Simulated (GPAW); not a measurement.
# Eigenchannels: Al chain with one Ag atom in line

The transmission of an Al chain with one Ag atom in line is taken apart here into eigenchannels, independent ways through the junction (PBE in GPAW, DZP basis). They are numbered by size at each energy, so that one number can stand for different waves at different energies. Both spins are treated alike.

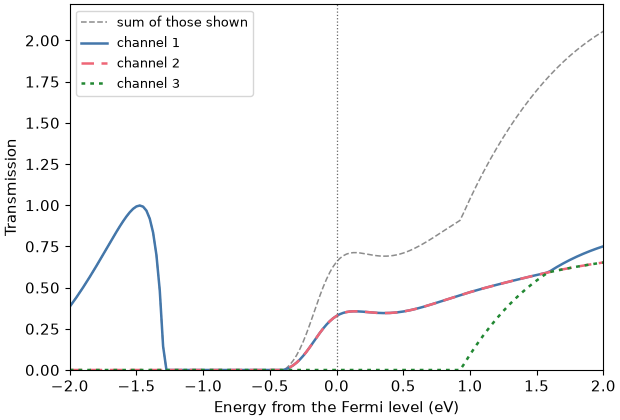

At the Fermi level channel 1, channel 2 and channel 3 pass 0.33, 0.33 and 0.00 of an electron wave for each spin. In this window channel 2 passes more than a tenth only from −0.23 eV on. The leads are straight, evenly spaced chains, which a free chain of such atoms needn't be.

Unless a measurement is named, the values are calculated.

The run (GPAW, transmission, PBE, LCAO, Al14Ag, 15 atoms, k-mesh 1×1×2, basis dzp, transverse mesh 1×1) took 64 s on 1 thread of Arm Neoverse V1, shared host.
